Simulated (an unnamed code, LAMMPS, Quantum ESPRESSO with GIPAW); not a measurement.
# What 11B NMR sees in a model borosilicate glass

The model is a borosilicate glass of 25 atoms, Si2B4Li6O13, relaxed by DFT.

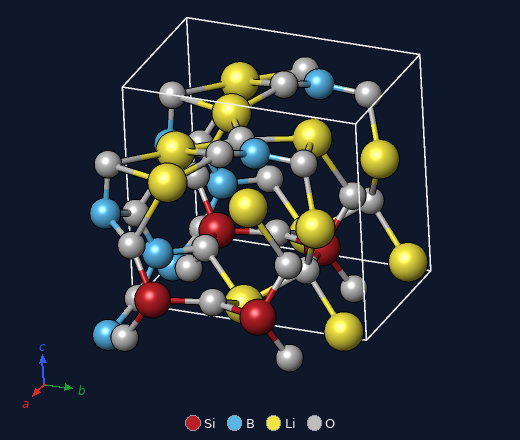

The relaxed model (silicon red, boron blue, lithium yellow, oxygen light grey). 2×1×1 cells are drawn.

```
atom  surroundings         further  mean bond (Å)  bridge angle (°)
  B3          B[3]  next 2 B, 1 Si          1.374               128
  B4          B[4]  next 2 B, 2 Si          1.481               142
  B5          B[4]  next 2 B, 2 Si          1.478               142
  B6          B[3]               -          1.389                 -
```

Estimate the calculated NMR parameters of the sites listed (PBE; shieldings by GIPAW, field gradients by a separate PAW run).

To turn shieldings into shifts, lines fitted to measured solids are used. 11B: δ = (94.1 − σ) / 0.982, zero at BF3·OEt2, fitted to 4 measured sites in BN, Ca(BH4)2, CaB2Si2O8 and Na2Al2B2O7, with a scatter of 0.19 ppm (standard error over the points kept). Those crystals were relaxed in atoms and cell by the unnamed code on the PAW set used for this model (soft_1). The σ that goes into the line is σ_iso plus the shape term of a spherical sample, 7.5 ppm here. NaBH4 (an ordered model of a disordered phase, 8 ppm off the line) was left out of the boron fit.

σ_iso holds no macroscopic shape term. C_Q is for 11B.

| atom | σ_iso (ppm) | span (ppm) | δ_iso (ppm) | C_Q (MHz) | η_Q |
| --- | --- | --- | --- | --- | --- |
| B3 | 69.7 | 20.0 | 17.2 | 2.77 | 0.12 |
| B4 | 89.9 | 15.7 | -3.4 | 0.45 | 0.63 |
| B5 | 89.9 | 15.1 | -3.3 | 0.39 | 0.88 |
| B6 | 64.2 | 5.1 | 22.8 | 2.54 | 0.03 |

Higher coordination shields B: the mean shift drops by 23 ppm for each further neighbour. Planar BO3 has the far larger coupling (P_Q 2.7 against 0.5 MHz), which broadens its line and pulls it towards the narrow BO4 line, the more so the weaker the magnet. The shares of structural units belong to this one small cell, cooled at 20 K/ps, and are not those of a real glass; strain and the lack of motion tend to raise C_Q of tetrahedral and modifier sites. The k mesh (2×2×2, shifted) is coarse and was not converged for this cell. The reference line of 11B has a scatter of 0.19 ppm.

Wall times in the study that this comes from, which may hold more runs than are used here (PBE, Li6Si2B4O13, 25 atoms, k-mesh 2×2×2), on shared hosts:

| program | run | cutoff | hardware | wall time |
| --- | --- | --- | --- | --- |
| unnamed code | SCF and fields at the nuclei | 420 eV | 4 threads of Arm Neoverse V1 | 4.8 s |

Each time is that of one step. Some steps read the files of earlier runs, which need not all be listed here.

[Logs are printed without paths, hosts, clocks, repeated set-up lines and the standing remarks that a program may print on its own settings, such as how far it seeks lower states.]

[Hosts, paths, dates, database ids (printed as entryN), source tags and the programs' standing remarks are cut or masked in the printed files.]

[Where a shifted k mesh is named, it is that of the shielding runs; field gradients and relaxations by the unnamed code can have run on the unshifted mesh.]

[This study's Quantum ESPRESSO runs used a patched development version (8.0dev).]
